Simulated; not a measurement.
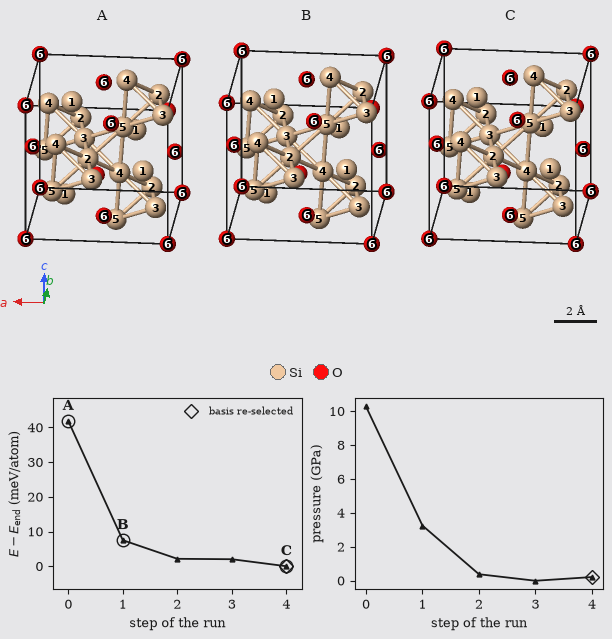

Frames of a relaxation of a crystal of Si5O (a generated structure, set up in F-43m) (coarse preliminary run), marked on the history of the run. The picture is a ball-and-stick view of the conventional cell (4 times the calculation's cell), seen from a free direction. Lengths and directions refer to the drawn axes.

All numbers below come from DFT PBE, scalar-relativistic, plane waves, PAW. Set-up: plane-wave cutoff 420 eV; k-point mesh 4 × 4 × 4; occupations gaussian; smearing width 0.1 eV; no spin polarisation; cell and atoms relaxed; force threshold 0.04 eV/Å; at most 70 steps.

### Describe the path.

After 3 accepted moves (4 points after the start) the energy has fallen by 41.9 meV per atom. Largest force component: 0.48 eV/Å at the start, 0.002 eV/Å at the end. The pressure goes from 10.28 to 0.21 GPa. At 1 point the geometry stayed and the basis and grid were re-selected for the new cell (energy shift of 2.0 meV per atom at most each time). The largest moves relative to the cell, 0.022 Å, are those of Si2, Si3, Si4 and Si5. Si4 goes along [−1 −1 −1]. O stays in place. The drawn cell changes as follows: a = b = c 6.830 → 7.031 Å (+2.9 %); the volume changes by +9.1 %. Some distances before and after: Si2–Si3 2.394 → 2.501 Å, Si2–Si3 (another image) 2.436 → 2.471 Å. The space group stays F-43m (No. 216). Energy changes below include the shifts from bases selected anew. From step 0 to 1: volume +5.7 %, energy −34.4 meV per atom. From step 1 to 4: volume +3.1 %, energy −7.5 meV per atom.

```json
{"step": "0", "E − E(0), meV/atom": "0.00", "largest force component, eV/Å": "0.4752", "pressure, GPa": "10.28", "volume, Å³/atom": "13.278", "note": ""}
{"step": "1", "E − E(0), meV/atom": "-34.37", "largest force component, eV/Å": "0.2304", "pressure, GPa": "3.25", "volume, Å³/atom": "14.040", "note": ""}
{"step": "2", "E − E(0), meV/atom": "-39.74", "largest force component, eV/Å": "0.0573", "pressure, GPa": "0.38", "volume, Å³/atom": "14.425", "note": ""}
{"step": "3", "E − E(0), meV/atom": "-39.86", "largest force component, eV/Å": "0.0019", "pressure, GPa": "0.00", "volume, Å³/atom": "14.482", "note": ""}
{"step": "4", "E − E(0), meV/atom": "-41.88", "largest force component, eV/Å": "0.0020", "pressure, GPa": "0.21", "volume, Å³/atom": "14.482", "note": "same geometry, new basis"}
```

Time and hardware: the PBE cell relaxation behind this (6 atoms in its input) took 17 s of wall time on one thread of Intel Xeon at 2.5 GHz (Skylake/Cascade Lake), with a peak memory of 0.33 GiB. The command was `dft run input.yaml --threads 1 --pin off --max-ram 2560MiB --backend cpu --events-out ev --progress --plain --runs-dir out`. The host was shared, so the time is rough. The program was a development build.
